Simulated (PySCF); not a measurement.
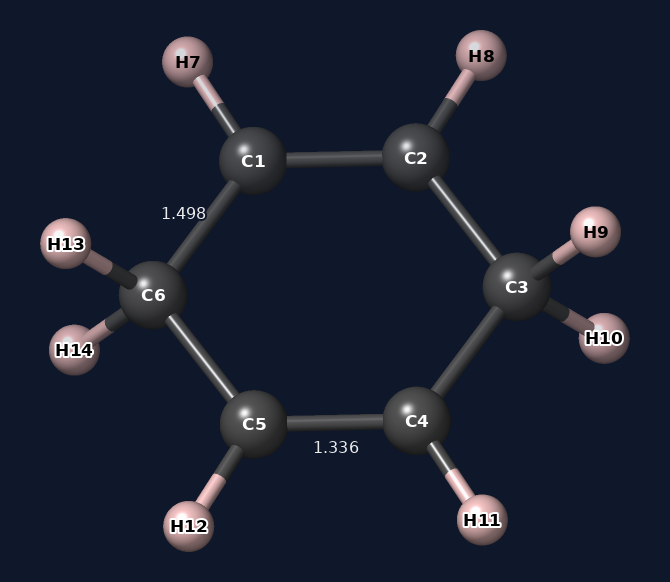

Bond lengths are marked in Å; every bond is drawn as one stick. Computed geometry: PBE0-D3(BJ)/def2-SVP optimisation. No frequency run is at hand to confirm it as a minimum.

### Which of the marked bonds are single, double, triple or aromatic?

C1–C6 single; C4–C5 double.

### Write the SMILES.

C1=CCC=CC1

Run time: the PBE0-D3(BJ)/def2-SVP geometry optimisation behind this (14 atoms in its input) needed 15 s of wall time on one thread (processor not recorded).
